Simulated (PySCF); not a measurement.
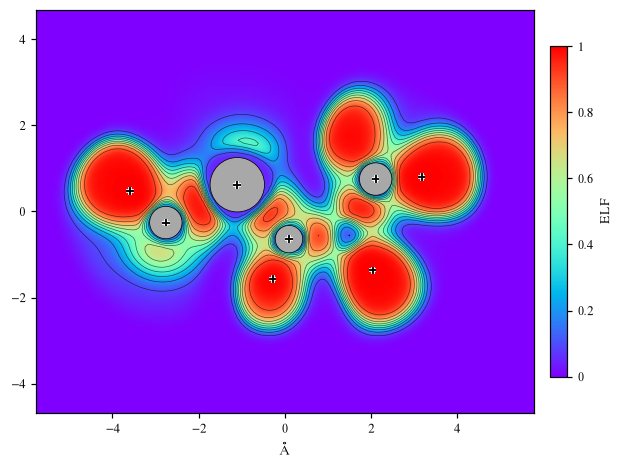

The electron localisation function on a plane through atoms (crosses mark nuclei in the plane; grey discs cover the cores).

The calculation used PySCF, B3LYP/def2-SVPD, SCF density, gas phase.

Candidates:
A. C₄H₁₀AlF₃O
B. C₅H₁₅NSi
C. C₆H₁₈S₃Si₃

Which system is this?

Candidate B: C₅H₁₅NSi on the plane of atoms C7, Si1 and N11, which holds Si, C, H and N. Si–N (1.74 Å): the ELF peaks at about 0.90 between the atoms (a polar covalent bond). C–Si (1.88 Å): the ELF peaks at about 0.95 between the atoms (localised, covalent bonding).

Cost: 3 timed runs behind this (TDDFT B3LYP/def2-SVPD; inputs of 19 to 30 atoms) needed 63 s to 3 min of wall time each, on 2 threads of AMD EPYC 7R43 or Intel Xeon 6975P-C. The hosts were shared with other jobs, which can slow a run.
